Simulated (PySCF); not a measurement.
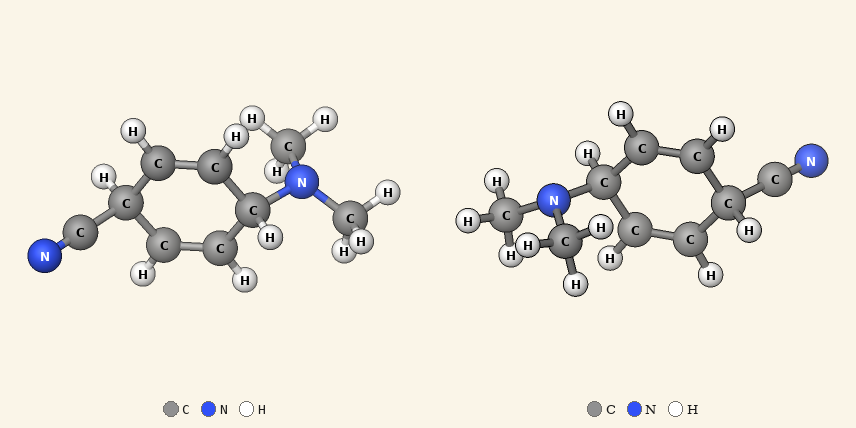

Both panels show the same species.

Computed geometry: PBE0-D3(BJ)/def2-SVP optimisation. No frequency run is at hand to confirm it as a minimum.

Identify the structure.

The molecule is C₉H₁₂N₂. Its SMILES string is `CN(C)[C@H]1C=C[C@H](C#N)C=C1`. Independent rings (smallest set): 1 of 6 members. Among its groups: tertiary amine, nitrile, alkene. The point group is C1. Coordination, clear cases only: 4 C tetrahedral; 4 C trigonal planar; 1 C linear.

More results for the same structure follow; atom numbers are the same in all pictures, views and colours differ.

## NMR shielding

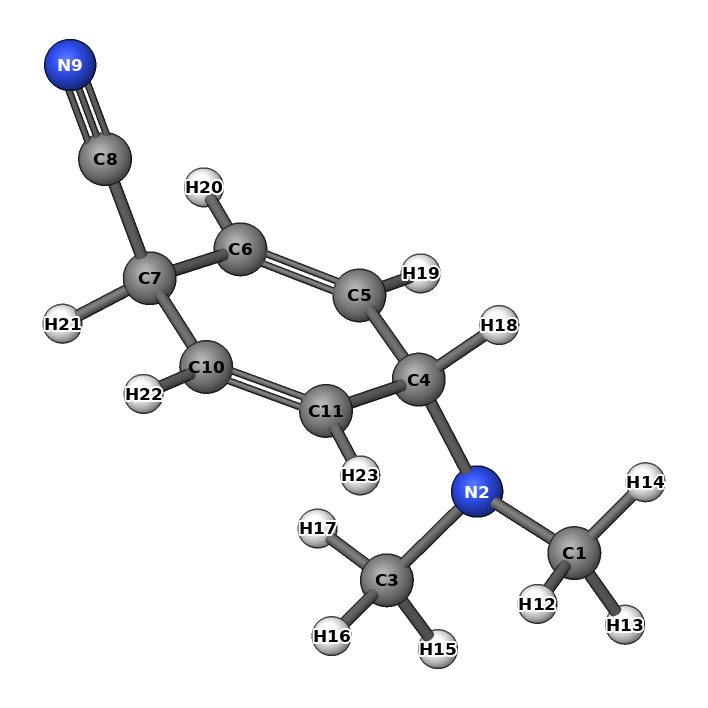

The questions are on isotropic NMR shieldings of the C atoms. No frequency run is at hand to confirm it as a minimum. Level of theory: GIAO PBE0/pcSseg-1 NMR shielding, non-relativistic, IEF-PCM acetone (PySCF 2.14.0).

**Which C atom is the most shielded (lowest chemical shift)?**

C7 (155.0 ppm).

**Which C atom is the least shielded (highest chemical shift)?**

C5 (41.2 ppm).

**How wide is the range of C shifts?**

113.8 ppm.

Give the isotropic NMR shieldings of the C atoms atom by atom.

| atom | σ (ppm) |
| --- | --- |
| C1 | 141.5 |
| C3 | 146.9 |
| C4 | 126.8 |
| C5 | 41.2 |
| C6 | 55.6 |
| C7 | 155.0 |
| C8 | 56.5 |
| C10 | 55.2 |
| C11 | 47.7 |

## Electronic properties

No frequency run is at hand to confirm it as a minimum. Level of theory: PBE0/pcSseg-1 in methanol (IEF-PCM) (PySCF 2.14.0).

Computed properties:

- dipole moment: 5.46 D
- HOMO energy (Kohn–Sham orbital): −6.18 eV
- LUMO energy (Kohn–Sham orbital): −0.34 eV
- HOMO–LUMO gap: 5.84 eV

## Charges

The questions are on ESP-fitted charges. No frequency run is at hand to confirm it as a minimum. Method: PBE0/pcSseg-1 in acetone (IEF-PCM) (PySCF 2.14.0).

List the ESP-fitted charges.

```json
{"atom": "C1", "value (e)": "−0.44"}
{"atom": "N2", "value (e)": "−0.29"}
{"atom": "C3", "value (e)": "−0.33"}
{"atom": "C4", "value (e)": "0.23"}
{"atom": "C5", "value (e)": "−0.32"}
{"atom": "C6", "value (e)": "−0.12"}
{"atom": "C7", "value (e)": "0.14"}
{"atom": "C8", "value (e)": "0.33"}
{"atom": "N9", "value (e)": "−0.53"}
{"atom": "C10", "value (e)": "−0.20"}
{"atom": "C11", "value (e)": "−0.28"}
{"atom": "H12", "value (e)": "0.15"}
{"atom": "H13", "value (e)": "0.19"}
{"atom": "H14", "value (e)": "0.15"}
{"atom": "H15", "value (e)": "0.15"}
{"atom": "H16", "value (e)": "0.13"}
{"atom": "H17", "value (e)": "0.15"}
{"atom": "H18", "value (e)": "0.14"}
{"atom": "H19", "value (e)": "0.18"}
{"atom": "H20", "value (e)": "0.13"}
{"atom": "H21", "value (e)": "0.11"}
{"atom": "H22", "value (e)": "0.15"}
{"atom": "H23", "value (e)": "0.19"}
```

Wall time of the runs with 23 atoms in the input: PBE0/pcSseg-1 NMR shielding (2 runs), 2.2 to 2.5 min each; PBE0-D3(BJ)/def2-SVP geometry optimisation, 10 min. They ran on one thread (processor not recorded). This isn't a like-for-like benchmark.
